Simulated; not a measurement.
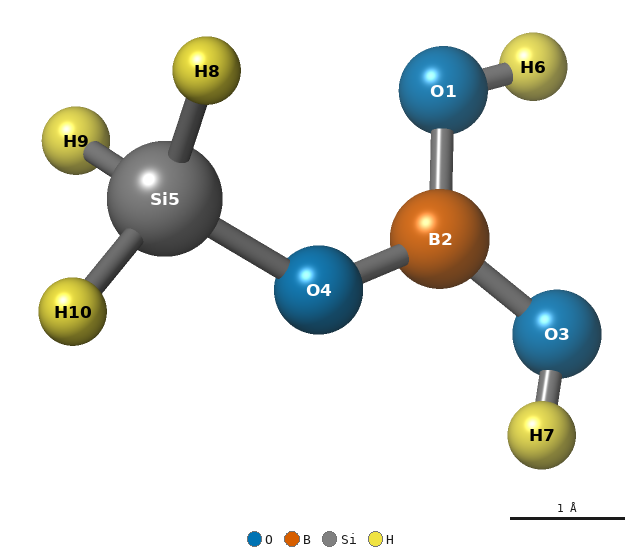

Orthographic view with a scale bar. The computed structure is the end point of a PBE0-D4/def2-TZVP optimisation.

Write Cartesian coordinates in Å in the frame of the picture: x to the right, y up, z towards the viewer, origin at the mean of the atomic positions.

```xyz
10
BH5O3Si
O    0.95   1.12  -0.86
B    0.92  -0.19  -0.46
O    1.95  -1.02  -0.78
O   -0.15  -0.63   0.27
Si  -1.50   0.17   0.79
H    1.74   1.33  -1.37
H    1.81  -1.91  -0.44
H   -1.13   1.29   1.68
H   -2.28   0.68  -0.37
H   -2.31  -0.82   1.54
```

The PBE0-D4/def2-TZVP relaxation behind this (10 atoms in its input) took 22 s (wall time) on 4 threads of Arm Neoverse V1. The host was shared with other jobs. The program was a development build.
